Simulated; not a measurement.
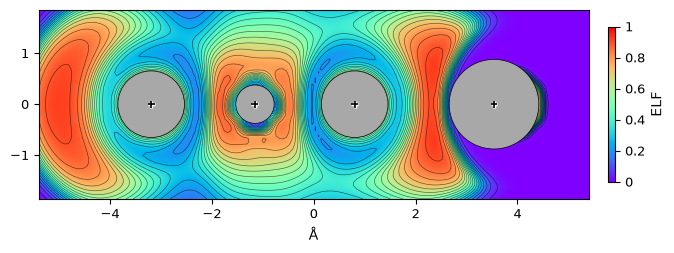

The electron localisation function on a plane through atoms (crosses mark nuclei in the plane; grey discs cover the cores).

The calculation used isolated molecule in a Gaussian basis; Kohn-Sham density functional theory, functional PBE0.

Candidates:
A. CLiSn$_{2}$ (charge +1)
B. CO$_{2}$ (SMILES O=C=O) (triplet)
C. H$_{2}$NNaO (SMILES [NH2+]1[O][Na-]1)

Which system is this?

Answer. Candidate A: CLiSn$_{2}$ on a plane that holds the molecular axis, which holds C, Li and Sn. C–Sn (1.96 Å): the ELF peaks at about 0.85 in the valence shell of C, 0.7 Å from its nucleus, and drops to about 0.20 between the two atoms. Li–Sn (2.73 Å): the ELF peaks at about 0.90 in the valence shell of Sn, 1.5 Å from its nucleus, and drops to about 0.30 between the two atoms.

Run times: 3 timed runs behind this (inputs of 3 to 5 atoms) needed 2.4 to 9 s of wall time each, on one thread of Arm Neoverse V1 or Intel Xeon Platinum 8488C (Sapphire Rapids). The hosts were shared, and the program was a development build.
